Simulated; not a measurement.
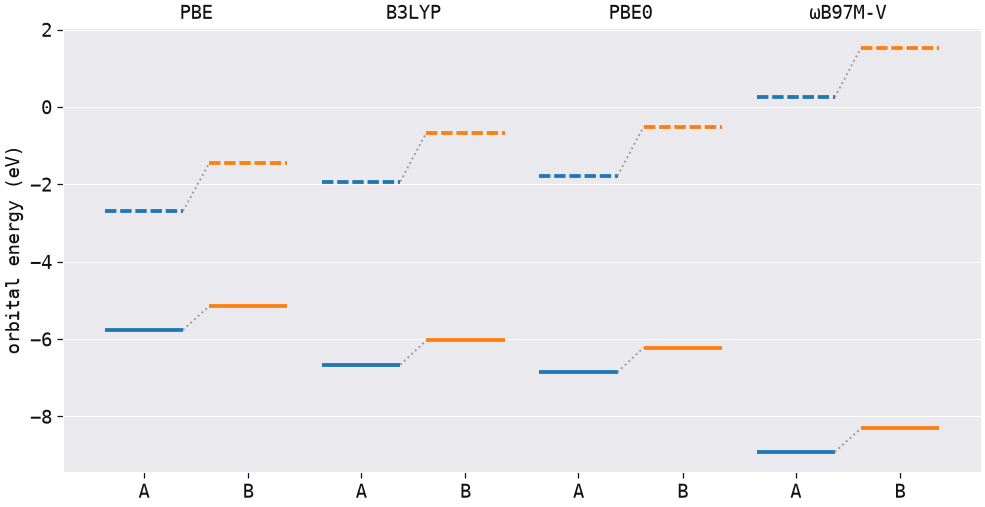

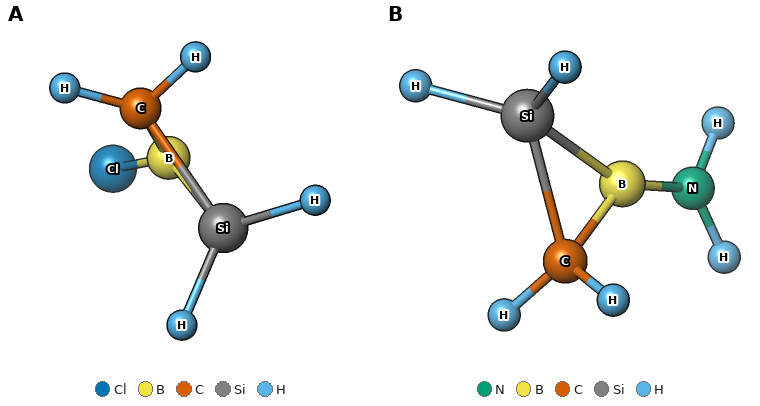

One change: A, CH₄BClSi (SMILES ClB1C[SiH2]1), becomes B, CH₆BNSi (SMILES NB1C[SiH2]1). Cl on B is replaced by NH₂. HOMO (solid) and LUMO (dashed) computed in def2-TZVPP at PBE0-D4/def2-TZVP geometries, both minima by their frequencies, gas phase. Empty levels above zero depend strongly on the basis.

What does the change do to HOMO and LUMO?

Answer. PBE: the HOMO rises by 0.61 eV, the LUMO rises by 1.23 eV, and the separation goes from 3.07 to 3.69 eV. B3LYP: the HOMO rises by 0.63 eV, the LUMO rises by 1.26 eV, and the separation goes from 4.73 to 5.37 eV. PBE0: the HOMO rises by 0.63 eV, the LUMO rises by 1.27 eV, and the separation goes from 5.08 to 5.71 eV. ωB97M-V: the HOMO rises by 0.61 eV, the LUMO rises by 1.28 eV, and the separation goes from 9.17 to 9.84 eV.

Do the functionals agree on the effect?

Answer. They agree on the direction for both levels; the HOMO shift lies between 0.61 and 0.63 eV and the LUMO shift between 1.23 and 1.28 eV, while the separations themselves differ by up to 6.1 eV between functionals.
